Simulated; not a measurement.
# Na on Al(111): change of the work function, part 2 of 5

Wanted: Δφ(θ) for Na/Al(111), starting from the hcp site.

Plane-wave DFT, PBE, built-in PAW (the session's first sound run).

So far, work function, upper face (eV): step 2 (the clean slab) 4.02.

## Step 3: Adsorbate added, k-mesh 4×4×1, coverage 0.111 ML

System of this step: Na/Al(111). The cell holds 37 atoms: 36 Al and 1 Na. Its edges and angles: a = 8.591 Å, b = 8.591 Å, c = 27.477 Å, α = 90.0°, β = 90.0°, γ = 60.0°. Vacuum lies along c.

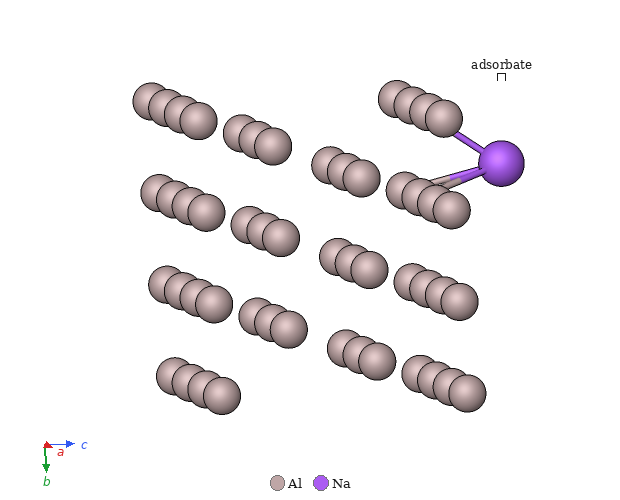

The cell of this step (aluminium light grey, sodium purple). Bonds to atoms that aren't drawn are left out. Some periodic images of atoms are drawn too.

The clean slab as it ended is repeated in the plane and the adsorbate is set on one face; the cell's size fixes the coverage, and the k-mesh shrinks with it to keep the sampling density about even. Adsorbate and upper layers relax, since the dipole depends on the height.

Contents of input.yaml:

```yaml
crystal:
  lattice:
    - [8.5913473915, 0.0, 0.0]
    - [4.2956736957, 7.4403250937, 0.0]
    - [0.0, 0.0, 27.4769233179]
  atoms:
    - { symbol: Al, position: [0.0, 0.0, 0.3275475895] }
    - { symbol: Al, position: [0.1111111111, 0.1111111111, 0.4126469495] }
    - { symbol: Al, position: [0.2222222222, 0.2222222222, 0.4958327955] }
    - { symbol: Al, position: [0.0, 0.0, 0.5807605182] }
    - { symbol: Al, position: [0.0, 0.3333333333, 0.3275475895] }
    - { symbol: Al, position: [0.1111111111, 0.4444444444, 0.4126469495] }
    - { symbol: Al, position: [0.2222222222, 0.5555555556, 0.4958327955] }
    - { symbol: Al, position: [0.0, 0.3333333333, 0.5807605182] }
    - { symbol: Al, position: [0.0, 0.6666666667, 0.3275475895] }
    - { symbol: Al, position: [0.1111111111, 0.7777777778, 0.4126469495] }
    - { symbol: Al, position: [0.2222222222, 0.8888888889, 0.4958327955] }
    - { symbol: Al, position: [0.0, 0.6666666667, 0.5807605182] }
    - { symbol: Al, position: [0.3333333333, 0.0, 0.3275475895] }
    - { symbol: Al, position: [0.4444444444, 0.1111111111, 0.4126469495] }
    - { symbol: Al, position: [0.5555555556, 0.2222222222, 0.4958327955] }
    - { symbol: Al, position: [0.3333333333, 0.0, 0.5807605182] }
    - { symbol: Al, position: [0.3333333333, 0.3333333333, 0.3275475895] }
    - { symbol: Al, position: [0.4444444444, 0.4444444444, 0.4126469495] }
    - { symbol: Al, position: [0.5555555556, 0.5555555556, 0.4958327955] }
    - { symbol: Al, position: [0.3333333333, 0.3333333333, 0.5807605182] }
    - { symbol: Al, position: [0.3333333333, 0.6666666667, 0.3275475895] }
    - { symbol: Al, position: [0.4444444444, 0.7777777778, 0.4126469495] }
    - { symbol: Al, position: [0.5555555556, 0.8888888889, 0.4958327955] }
    - { symbol: Al, position: [0.3333333333, 0.6666666667, 0.5807605182] }
    - { symbol: Al, position: [0.6666666667, 0.0, 0.3275475895] }
    - { symbol: Al, position: [0.7777777778, 0.1111111111, 0.4126469495] }
    - { symbol: Al, position: [0.8888888889, 0.2222222222, 0.4958327955] }
    - { symbol: Al, position: [0.6666666667, 0.0, 0.5807605182] }
    - { symbol: Al, position: [0.6666666667, 0.3333333333, 0.3275475895] }
    - { symbol: Al, position: [0.7777777778, 0.4444444444, 0.4126469495] }
    - { symbol: Al, position: [0.8888888889, 0.5555555556, 0.4958327955] }
    - { symbol: Al, position: [0.6666666667, 0.3333333333, 0.5807605182] }
    - { symbol: Al, position: [0.6666666667, 0.6666666667, 0.3275475895] }
    - { symbol: Al, position: [0.7777777778, 0.7777777778, 0.4126469495] }
    - { symbol: Al, position: [0.8888888889, 0.8888888889, 0.4958327955] }
    - { symbol: Al, position: [0.6666666667, 0.6666666667, 0.5807605182] }
    - { symbol: Na, position: [0.2222222222, 0.2222222222, 0.6724524105] }
kpoints:
  mp_grid: { grid: [4, 4, 1] }
hamiltonian:
  xc: pbe
scf:
  occupations: { method: fermi_dirac, width: 0.1 }
  convergence: { dr2_threshold: 1.0e-08 }
efield:
  axis: 3
  dipole_correction: true
  ramp_position: 0.97
  ramp_width: 0.06
relax:
  f_tol: 0.02
  max_steps: 60
  constraints:
    - { sites: [0, 1, 4, 5, 8, 9, 12, 13, 16, 17, 20, 21, 24, 25, 28, 29, 32, 33] }
output:
  bader: true
  write_potential: true
  write_density: true
  volumetric_format: npy
```

On the command line:

```bash
$ dft run input.yaml --threads 2 --pin off --max-ram 3072MiB --backend cpu --events-out ev --progress --plain --runs-dir out
```

Numbers of over 12 decimals in the logs are rounded to 6 here.

The log of the run:

```text
[...]
Crystal: 37 atoms, lattice volume = 1756.391 Å³
Basis set: ecut = 420 eV, 34405 PW (Γ), exchange–correlation on 120×120×384 points (8 copies of the dense FFT grid, shifted against one another)
Bands: 96, of which v1, the nominal top of the filled ones, is band 59 counted from 1 (58 counted from 0)
Symmetry: 6 space group operations
[...]
k-points: 4 of 16 (time reversal used)
[...]
SCF iter   1: F=—  HF=-20830.169212 eV  |F-HF|=—  |Δ(HF+E_count)|=         —  Δρ=1.27e-3  dr2=2.74e-1  ethr=1.77e-3  p=0.529 e·Å  D=5.45e-2 V/Å  ΔV_dip=-1.50 eV  dr2_dipole=5.67e-4  V_vac-E_F(+/−)=2.46/3.96 eV  ⟨swp⟩=21.2  Hψ=2914  notcnv=0  defer=2
[...]
SCF iter   8: F=-20830.163664 eV  HF=-20830.163664 eV  |F-HF|=4.91e-9  |Δ(HF+E_count)|=   2.96e-8  Δρ=3.76e-7  dr2=2.63e-9  ethr=8.55e-12  p=0.542 e·Å  D=5.59e-2 V/Å  ΔV_dip=-1.54 eV  dr2_dipole=2.85e-12  V_vac-E_F(+/−)=2.53/4.07 eV  ⟨swp⟩=11.0  Hψ=2414  notcnv=0
SCF 1 converged in 8 iterations: F = -20830.163664 eV  dr2 = 2.63e-9
[...]
relax step   1: F+E_penalty+E_count = -20830.16366405 eV  Δ(F+E_penalty+E_count) = +0.000e0 eV  max|allowed force component| = 2.713e-1 eV/Å  Δτ_max = 0.0000 Å  (8 SCF iters, accepted)
[...]
SCF iter   7: F=-20830.182291 eV  HF=-20830.182291 eV  |F-HF|=7.14e-9  |Δ(HF+E_count)|=   7.72e-8  Δρ=2.48e-7  dr2=2.32e-9  ethr=8.55e-12  p=0.552 e·Å  D=5.69e-2 V/Å  ΔV_dip=-1.56 eV  dr2_dipole=9.06e-11  V_vac-E_F(+/−)=2.51/4.07 eV  ⟨swp⟩=11.0  Hψ=2471  notcnv=0
SCF 2 converged in 7 iterations: F = -20830.182291 eV  dr2 = 2.32e-9
relax step   2: F+E_penalty+E_count = -20830.18229053 eV  Δ(F+E_penalty+E_count) = -1.863e-2 eV  max|allowed force component| = 1.365e-1 eV/Å  Δτ_max = 0.0530 Å  (7 SCF iters, accepted)
SCF iter   1: F=—  HF=-20830.186597 eV  |F-HF|=—  |Δ(HF+E_count)|=         —  Δρ=1.42e-4  dr2=1.70e-3  ethr=5.20e-5  p=0.552 e·Å  D=5.69e-2 V/Å  ΔV_dip=-1.56 eV  dr2_dipole=4.56e-4  V_vac-E_F(+/−)=2.51/4.07 eV  ⟨swp⟩=3.8  Hψ=816  notcnv=0  defer=13
[...]
SCF iter   6: F=-20830.186357 eV  HF=-20830.186357 eV  |F-HF|=1.21e-8  |Δ(HF+E_count)|=   7.04e-8  Δρ=2.80e-7  dr2=3.99e-9  ethr=8.55e-12  p=0.562 e·Å  D=5.79e-2 V/Å  ΔV_dip=-1.59 eV  dr2_dipole=2.81e-11  V_vac-E_F(+/−)=2.48/4.07 eV  ⟨swp⟩=11.0  Hψ=2513  notcnv=0
SCF 3 converged in 6 iterations: F = -20830.186357 eV  dr2 = 3.99e-9
relax step   3: F+E_penalty+E_count = -20830.18635656 eV  Δ(F+E_penalty+E_count) = -4.066e-3 eV  max|allowed force component| = 2.509e-2 eV/Å  Δτ_max = 0.0465 Å  (6 SCF iters, accepted)
SCF iter   1: F=—  HF=-20830.186720 eV  |F-HF|=—  |Δ(HF+E_count)|=         —  Δρ=3.68e-5  dr2=1.52e-4  ethr=1.05e-6  p=0.562 e·Å  D=5.79e-2 V/Å  ΔV_dip=-1.59 eV  dr2_dipole=4.31e-5  V_vac-E_F(+/−)=2.48/4.07 eV  ⟨swp⟩=2.0  Hψ=830  notcnv=0  defer=13
[...]
SCF iter   5: F=-20830.186537 eV  HF=-20830.186537 eV  |F-HF|=7.37e-9  |Δ(HF+E_count)|=   6.04e-8  Δρ=2.35e-7  dr2=3.36e-9  ethr=8.55e-12  p=0.565 e·Å  D=5.82e-2 V/Å  ΔV_dip=-1.60 eV  dr2_dipole=3.98e-12  V_vac-E_F(+/−)=2.47/4.07 eV  ⟨swp⟩=11.0  Hψ=2421  notcnv=0
SCF 4 converged in 5 iterations: F = -20830.186537 eV  dr2 = 3.36e-9
relax step   4: F+E_penalty+E_count = -20830.18653666 eV  Δ(F+E_penalty+E_count) = -1.801e-4 eV  max|allowed force component| = 9.425e-4 eV/Å  Δτ_max = 0.0125 Å  (5 SCF iters, accepted)
NSCF: frozen V_eff on 4 k-points
[...]
SCF converged after 5 iterations
Free energy (F): -20830.186537 eV
[...]
Internal energy: -20829.643547 eV  (E = F + TS)
E sigma→0 (E₀):  -20829.915042 eV
Entropy (-TS):   -0.542989 eV (-14.675 meV/atom)
Fermi energy:    0.652944 eV
Dipole field:    D = 0.058158 V/Å  (p = 0.564511 e·Å, saw-weighted, corrected)
Work function:   Φ+ = 2.4720 eV   Φ− = 4.0701 eV
[...]
--- Forces (eV/Å), atoms counted from 1 ---
  atom   1  Al     0.02678073     0.01546186     0.00175155
  atom   2  Al     0.04035310     0.02329787     0.00064152
  atom   3  Al    -0.00000000     0.00000000     0.00034167
  atom   4  Al     0.00050431     0.00029116    -0.00024452
  atom   5  Al     0.02035803    -0.01175371    -0.04631575
  atom   6  Al     0.00000000    -0.04659575     0.00064152
  atom   7  Al    -0.00036181    -0.00081352    -0.00026659
  atom   8  Al     0.00018364    -0.00010602    -0.00007495
  atom   9  Al     0.00000000    -0.03092372     0.00175155
  atom  10  Al     0.00261860    -0.00151185     0.02610364
  atom  11  Al     0.00052362     0.00072009    -0.00026659
  atom  12  Al     0.00000000    -0.00058233    -0.00024452
  atom  13  Al    -0.00000000     0.02350743    -0.04631575
  atom  14  Al    -0.04035310     0.02329787     0.00064152
  atom  15  Al    -0.00088543     0.00009342    -0.00026659
  atom  16  Al    -0.00000000     0.00021205    -0.00007495
  atom  17  Al    -0.02035803    -0.01175371    -0.04631575
  atom  18  Al    -0.02487454    -0.01436132     0.01545370
  atom  19  Al    -0.00000000     0.00000000     0.00094250
  atom  20  Al    -0.00018364    -0.00010602    -0.00007495
  atom  21  Al    -0.00182313     0.00105258     0.00277081
  atom  22  Al    -0.00000000     0.02872264     0.01545370
  atom  23  Al    -0.00052362     0.00072009    -0.00026659
  atom  24  Al     0.00019589    -0.00011310     0.00002895
  atom  25  Al    -0.02678073     0.01546186     0.00175155
  atom  26  Al    -0.00000000     0.00302370     0.02610364
  atom  27  Al     0.00088543     0.00009342    -0.00026659
  atom  28  Al    -0.00050431     0.00029116    -0.00024452
  atom  29  Al     0.00000000    -0.00210516     0.00277081
  atom  30  Al     0.02487454    -0.01436132     0.01545370
  atom  31  Al     0.00036181    -0.00081352    -0.00026659
  atom  32  Al    -0.00000000     0.00022619     0.00002895
  atom  33  Al     0.00182313     0.00105258     0.00277081
  atom  34  Al    -0.00261860    -0.00151185     0.02610364
  atom  35  Al    -0.00000000     0.00000000    -0.00027516
  atom  36  Al    -0.00019589    -0.00011310     0.00002895
  atom  37  Na     0.00000000    -0.00000000     0.00022511
  max |Σ_I F_I| component: 2.06e-5 eV/Å
--- Band table (eV) ---
  k-point 0: bands = [... 55 lower, 0.0353, 0.2590, 0.2590, 0.2724, 0.2868, 0.2868, 0.2878, 0.9979, ... 33 higher]
  k-point 1: bands = [... 55 lower, 0.3425, 0.3512, 0.4546, 0.4554, 0.4822, 0.6018, 0.6081, 1.1682, ... 33 higher]
  k-point 2: bands = [... 55 lower, 0.5399, 0.7038, 0.7553, 0.8917, 0.9072, 0.9178, 0.9226, 1.5250, ... 33 higher]
  k-point 3: bands = [... 55 lower, 0.4321, 0.7274, 0.7457, 0.9189, 0.9474, 0.9986, 1.0543, 1.1548, ... 33 higher]
--- Relaxed structure (4 steps of the walk, 4 accepted, 0 SCFs on fresh bases) ---
  F+E_penalty+E_count = -20830.18653666 eV   max|allowed force component| = 9.425e-4 eV/Å
  atoms:
    - { symbol: Al, position: [-1.1111107654569529e-11, -1.1111107654569527e-11, 0.327548] }
    - { symbol: Al, position: [0.111111, 0.111111, 0.412647] }
    - { symbol: Al, position: [0.222222, 0.222222, 0.496917] }
    - { symbol: Al, position: [1.854849097408407e-5, 1.8548490974082986e-5, 0.582286] }
    - { symbol: Al, position: [2.2222196305321518e-11, 0.333333, 0.327548] }
    - { symbol: Al, position: [0.111111, 0.444444, 0.412647] }
    - { symbol: Al, position: [0.221755, 0.555458, 0.496266] }
    - { symbol: Al, position: [-0.00276687, 0.334717, 0.581212] }
    - { symbol: Al, position: [-1.1111167541599798e-11, 0.666667, 0.327548] }
    - { symbol: Al, position: [0.111111, 0.777778, 0.412647] }
    - { symbol: Al, position: [0.221755, 0.889453, 0.496266] }
    - { symbol: Al, position: [1.8548490974046317e-5, 0.666630, 0.582286] }
    - { symbol: Al, position: [0.333333, 2.2222228436776168e-11, 0.327548] }
    - { symbol: Al, position: [0.444444, 0.111111, 0.412647] }
    - { symbol: Al, position: [0.555458, 0.221755, 0.496266] }
    - { symbol: Al, position: [0.334717, -0.00276687, 0.581212] }
    - { symbol: Al, position: [0.333333, 0.333333, 0.327548] }
    - { symbol: Al, position: [0.444444, 0.444444, 0.412647] }
    - { symbol: Al, position: [0.555556, 0.555556, 0.496039] }
    - { symbol: Al, position: [0.334717, 0.334717, 0.581212] }
    - { symbol: Al, position: [0.333333, 0.666667, 0.327548] }
    - { symbol: Al, position: [0.444444, 0.777778, 0.412647] }
    - { symbol: Al, position: [0.555458, 0.889453, 0.496266] }
    - { symbol: Al, position: [0.333332, 0.666667, 0.581232] }
    - { symbol: Al, position: [0.666667, -1.1111107654569527e-11, 0.327548] }
    - { symbol: Al, position: [0.777778, 0.111111, 0.412647] }
    - { symbol: Al, position: [0.889453, 0.221755, 0.496266] }
    - { symbol: Al, position: [0.666630, 1.8548490974082983e-5, 0.582286] }
    - { symbol: Al, position: [0.666667, 0.333333, 0.327548] }
    - { symbol: Al, position: [0.777778, 0.444444, 0.412647] }
    - { symbol: Al, position: [0.889453, 0.555458, 0.496266] }
    - { symbol: Al, position: [0.666667, 0.333332, 0.581232] }
    - { symbol: Al, position: [0.666667, 0.666667, 0.327548] }
    - { symbol: Al, position: [0.777778, 0.777778, 0.412647] }
    - { symbol: Al, position: [0.888889, 0.888889, 0.496537] }
    - { symbol: Al, position: [0.666667, 0.666667, 0.581232] }
    - { symbol: Na, position: [0.222222, 0.222222, 0.676528] }
--- Bader charges: 37 sites ---
  site symbol  charge [e]  shift [e]
     0     Al      0.0219     0.0000
     1     Al     -0.0155     0.0000
     2     Al      0.0102     0.0000
     3     Al     -0.0169     0.0000
     4     Al      0.0125     0.0000
     5     Al     -0.0155     0.0000
     6     Al     -0.0169     0.0000
     7     Al     -0.1525     0.0000
     8     Al      0.0219     0.0000
     9     Al     -0.0259     0.0000
    10     Al     -0.0169     0.0000
    11     Al     -0.0169     0.0000
    12     Al      0.0125     0.0000
    13     Al     -0.0155     0.0000
    14     Al     -0.0169     0.0000
    15     Al     -0.1525     0.0000
    16     Al      0.0125     0.0000
    17     Al     -0.0210     0.0000
    18     Al     -0.0220     0.0000
    19     Al     -0.1525     0.0000
    20     Al      0.0252     0.0000
    21     Al     -0.0210     0.0000
    22     Al     -0.0169     0.0000
    23     Al     -0.0097     0.0000
    24     Al      0.0219     0.0000
    25     Al     -0.0259     0.0000
    26     Al     -0.0169     0.0000
    27     Al     -0.0169     0.0000
    28     Al      0.0252     0.0000
    29     Al     -0.0210     0.0000
    30     Al     -0.0169     0.0000
    31     Al     -0.0097     0.0000
    32     Al      0.0252     0.0000
    33     Al     -0.0259     0.0000
    34     Al     -0.0383     0.0000
    35     Al     -0.0098     0.0000
    36     Na      0.6970     0.0001
  estimated error of the sums over rays = 3.0e-4 e
```

The job ended after 7.2 min (2 threads of Arm Neoverse N1, shared host; peak memory 2.1 GiB).

Relaxation path:

```csv
step,energy less that of the first step (eV),largest force component (eV/Å)
1,0.0000,0.2713
2,-0.0186,0.1365
3,-0.0227,0.0251
4,-0.0229,0.0009
```

Forces are held to the 6 operations that the run works with; a distortion that breaks them can't arise in this run.

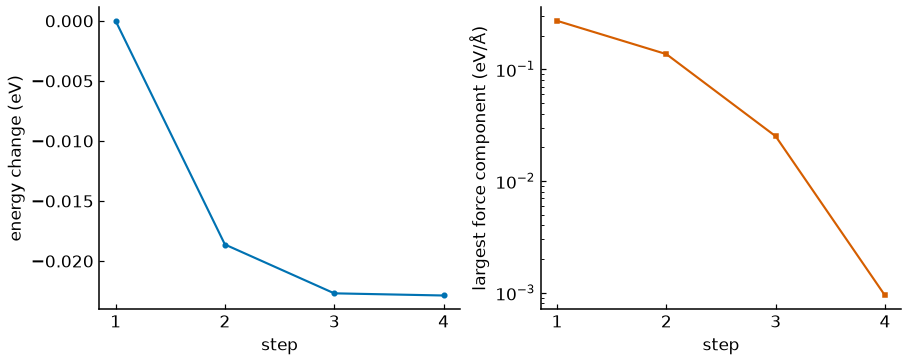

Energy and largest force along the relaxation.

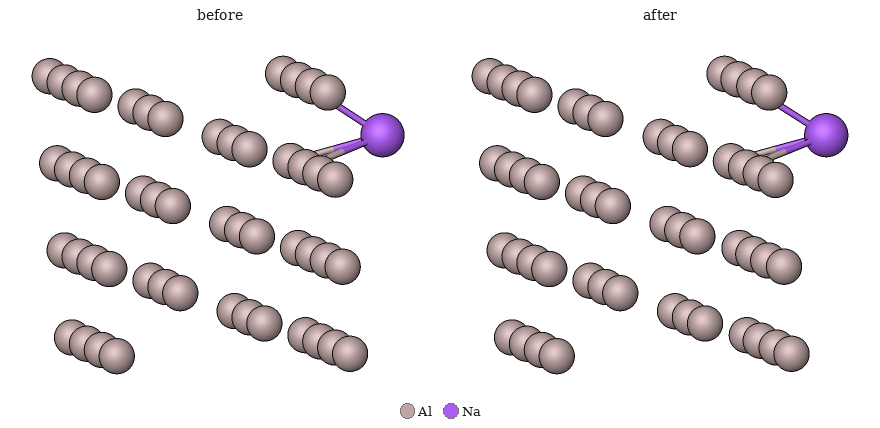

The structure before and after the relaxation, drawn at the same scale. Bonds to atoms that aren't drawn are left out.

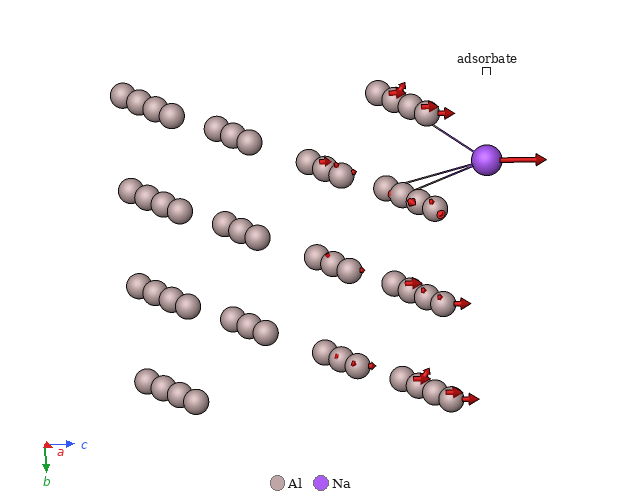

Displacements in the relaxation, exaggerated; the longest in the cell stands for 0.11 Å. Bonds to atoms that aren't drawn are left out. Some periodic images of atoms are drawn too.

The atoms that moved most (Å):

```csv
atom,dx,dy,dz,length
Na37,0.000,0.000,0.112,0.112
Al4,0.000,0.000,0.042,0.042
Al28,0.000,0.000,0.042,0.042
Al12,0.000,0.000,0.042,0.042
Al3,0.000,0.000,0.030,0.030
Al8,-0.018,0.010,0.012,0.024
Al16,0.000,-0.021,0.012,0.024
Al20,0.018,0.010,0.012,0.024
```

The relaxed structure:

```xyz
37
Lattice="8.5913 0.0000 0.0000 4.2957 7.4403 0.0000 0.0000 0.0000 27.4769" Properties=species:S:1:pos:R:3
Al    0.0000    0.0000    9.0000
Al    1.4319    0.8267   11.3383
Al    2.8638    1.6534   13.6538
Al    0.0002    0.0001   15.9994
Al    1.4319    2.4801    9.0000
Al    2.8638    3.3068   11.3383
Al    4.2912    4.1328   13.6359
Al    1.4141    2.4904   15.9699
Al    2.8638    4.9602    9.0000
Al    4.2957    5.7869   11.3383
Al    5.7260    6.6178   13.6359
Al    2.8638    4.9599   15.9994
Al    2.8638    0.0000    9.0000
Al    4.2957    0.8267   11.3383
Al    5.7247    1.6499   13.6359
Al    2.8638   -0.0206   15.9699
Al    4.2957    2.4801    9.0000
Al    5.7276    3.3068   11.3383
Al    7.1595    4.1335   13.6296
Al    4.3135    2.4904   15.9699
Al    5.7276    4.9602    9.0000
Al    7.1595    5.7869   11.3383
Al    8.5929    6.6178   13.6359
Al    5.7276    4.9602   15.9705
Al    5.7276    0.0000    9.0000
Al    7.1595    0.8267   11.3383
Al    8.5942    1.6499   13.6359
Al    5.7273    0.0001   15.9994
Al    7.1595    2.4801    9.0000
Al    8.5913    3.3068   11.3383
Al   10.0277    4.1328   13.6359
Al    7.1595    2.4801   15.9705
Al    8.5913    4.9602    9.0000
Al   10.0232    5.7869   11.3383
Al   11.4551    6.6136   13.6433
Al    8.5914    4.9602   15.9705
Na    2.8638    1.6534   18.5889
```

Numbers from this step:

| Quantity | Value |
| --- | --- |
| energy at zero smearing | -20829.9150 eV |
| work function, upper face | 2.472 eV |
| work function, lower face | 4.070 eV |
| dipole along the normal | 0.5645 e·Å |
| step between the vacuum levels | -1.598 eV |

Running mean over 2.338 Å of the planar mean; the ramp of the sawtooth is left out. Electron's electrostatic potential energy less the Fermi level against z:

```csv
z (Å),electron's electrostatic potential energy less the Fermi level (eV)
4,4.07
6,3.97
8,-1.34
10,-4.56
12,-4.71
14,-4.58
16,-4.37
18,1.75
20,2.29
22,2.47
24,2.47
```

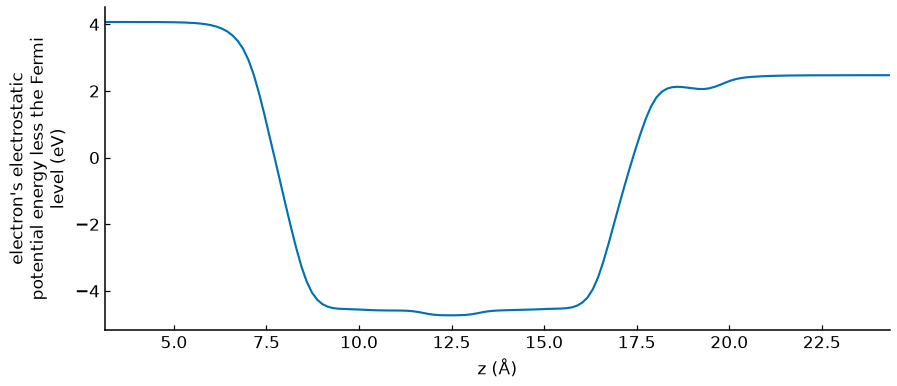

Electron's electrostatic potential energy less the Fermi level, plotted against z.

The relaxation took 4 steps and lowered the energy by 0.023 eV; the largest force on the free atoms ends at 9.4e-4 eV/Å.

The covered face has 2.47 eV, -1.55 eV against the clean one; the bare back face has moved by +0.05 eV, a measure of how thin the slab is.

(Continued in part 3 of 5.)

[Logs are printed without paths, hosts, clocks, repeated set-up lines and the standing remarks that a program may print on its own settings, such as how far it seeks lower states.]

[Hosts, paths, dates, database ids (printed as entryN), source tags and the programs' standing remarks are cut or masked in the printed files.]

[Maps of the electrostatic potential energy from the program leave out the sawtooth potential of an applied field or a dipole correction, so their vacuum need not be flat; planar profiles and work functions include it.]
